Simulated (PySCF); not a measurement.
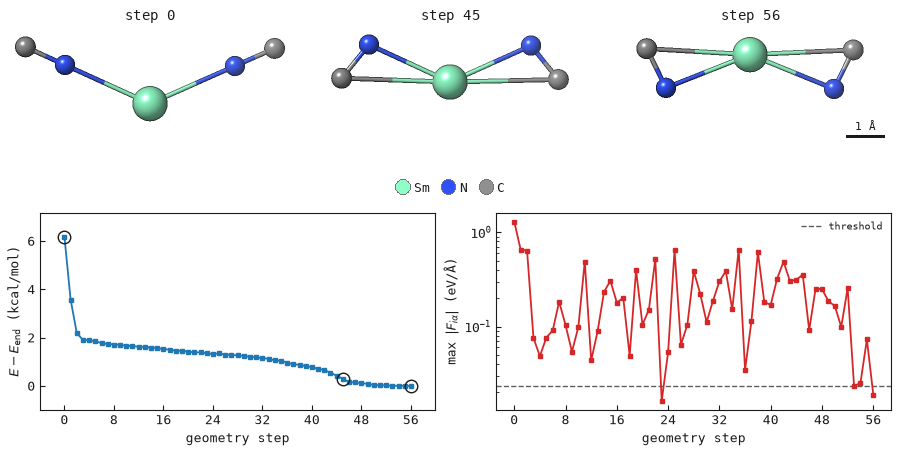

Frames of a relaxation of SmC$_{2}$N$_{2}$, marked on the history of the run. Style: ball-and-stick. Shown face on.

Theory: RKS PBE0, Sm lcecp-0-SVP with ECP52, N def2-SVP, C def2-SVP; non-relativistic Hamiltonian with scalar-relativistic core potentials; density fitting (PySCF 2.14.0).

The input:
```
mol = gto.M(atom='''
Sm     0.00000     0.00000    -0.32001
N      2.30680    -0.00000     0.71239
C      3.38390    -0.00000     1.19439
N     -2.30680     0.00000     0.71239
C     -3.38390     0.00000     1.19439''',
    basis={'Sm': 'lcecp-0-SVP', 'N': 'def2-SVP', 'C': 'def2-SVP'},
    ecp={'Sm': 'lcecp-0-SVP'},
    charge=0, spin=0)
mf = dft.RKS(mol, xc='PBE0')
mf.grids.atom_grid = (50, 194)  # f atoms: at least (60, 302), unpruned
mf = mf.density_fit()  # Sm AutoAux, N def2-universal-JKFIT, C def2-universal-JKFIT
mf.conv_tol = 1e-08; mf.max_cycle = 55
mf.kernel(dm0)
# quasi-Newton relaxation in Cartesian coordinates to a largest gradient under 0.00045 Eh/bohr, steps kept in the point group
```

Run as
```bash
OMP_NUM_THREADS=2 python run.py
```

Q: Describe the path.

A: After 56 geometry steps the energy has fallen by 6.18 kcal/mol. Largest force component: 1.3 eV/Å at the start, 0.019 eV/Å at the end. The forces were under the threshold at step 23 (counted from 0), but the run went on from there. The largest move after the best rigid fit is that of Sm1, 1.33 Å. Largest moves by element: Sm 1.33 Å, N 0.62 Å, C 0.58 Å. Among the contacts that change: Sm1–C3 3.707 → 2.808 Å, Sm1–N2 2.527 → 2.458 Å. Bond angles that change, for instance: Sm1–N2–C3 180.0° → 94.5°, N2–Sm1–N4 131.8° → 136.4°. Cost: 2.6 min on 2 threads of Arm Neoverse V2, with other jobs on the host, peak memory 0.7 GiB. From step 0 to 45: C atoms move most (0.95 Å), energy −5.88 kcal/mol. From step 45 to 56: C atoms move most (0.17 Å), energy −0.30 kcal/mol.
